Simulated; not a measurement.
## AlN: Wannier-function calculation

The run: Wannier-function calculation of AlN (P6₃mc, 4 atoms in the cell). Method and program: DFT, PBE, plane waves, PAW.

The structure was built on a prototype by a generator. The geometry comes from this level: r2SCAN.

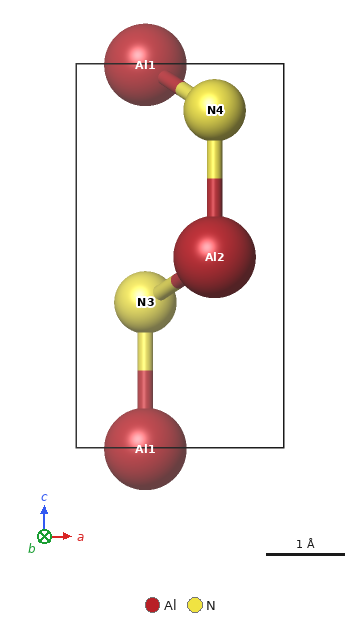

Figure 1. The input geometry (ball-and-stick view of the cell of the calculation, along the b axis; atoms are numbered from 1 in the order of the input). An atom can appear more than once, as a periodic image. Near neighbours in the periodic cell (some may lie outside the picture): Al has 4 N at 1.89 to 1.90 Å; N has 4 Al at 1.89 to 1.90 Å.

### What the run reported

| quantity | value |
| --- | --- |
| outcome | refused by the program |
| space group (tolerance 0.01 Å) | P6₃mc (186) |
| hardware | 4 threads of Arm Neoverse V1, 112 GiB of memory available, shared host |

### Diagnosis

Some settings of this run were drawn to be unusual or wrong. The program refused the input: “invalid value for `output.wannier.disentanglement.window`: [17.42, -0.81] eV must be finite with min < max”

### Input
```yaml
crystal:
  lattice:
    - [3.1066937622, 0.0, 0.0]
    - [-1.5533468811, 2.6904757198, 0.0]
    - [0.0, 0.0, 4.978591553]
  atoms:
    - { symbol: Al, position: [0.3333333333, 0.6666666667, -0.0032954729] }
    - { symbol: Al, position: [0.6666666667, 0.3333333333, 0.4967045271] }
    - { symbol: "N", position: [0.3333333333, 0.6666666667, 0.3782954729] }
    - { symbol: "N", position: [0.6666666667, 0.3333333333, 0.8782954729] }
kpoints:
  mp_grid: { grid: [9, 9, 4] }
  band_path:
    path:
      - [[0.0, 0.0, 0.0], [0.5, -1.037475831986e-16, 8.165674593416e-19], [0.3333333333333, 0.3333333333333, 4.157325156481e-19], [0.0, 0.0, 0.0], [-2.30278009445e-35, -2.22734638494e-36, 0.5], [0.5, -1.038646243263e-16, 0.5], [0.3333333333333, 0.3333333333333, 0.5], [-2.30278009445e-35, -2.22734638494e-36, 0.5]]
      - [[0.5, -1.038646243263e-16, 0.5], [0.5, -1.037475831986e-16, 8.165674593416e-19]]
      - [[0.3333333333333, 0.3333333333333, 0.5], [0.3333333333333, 0.3333333333333, 4.157325156481e-19]]
    npoints: 10
hamiltonian:
  xc: pbe
scf:
  occupations: { method: fixed }
  n_extra_bands: 8
output:
  forces: false
  stress: false
  eigenvalues: true
  wannier:
    kmesh: [6, 6, 4]
    projections: [{ species: "N", l: s, shell: 2 }, { species: "N", l: p, shell: 2 }]
    minimise: true
    write_hr: true
    conv_tol: 1.0e-08
    max_iter: 1000
    disentanglement: { window: [17.42, -0.81] }
```

Launch command:
```bash
dft run input.yaml --threads 4 --pin off --max-ram 3686MiB --backend cpu --events-out ev --progress --plain --runs-dir out
```

### Output
```
Error: invalid value for `output.wannier.disentanglement.window`: [17.42, -0.81] eV must be finite with min < max
```

Timing: the run behind this (4 atoms in its input) lasted 0.05 s of wall time on 4 threads of Arm Neoverse V1. The machine was shared, and the program was a development build.
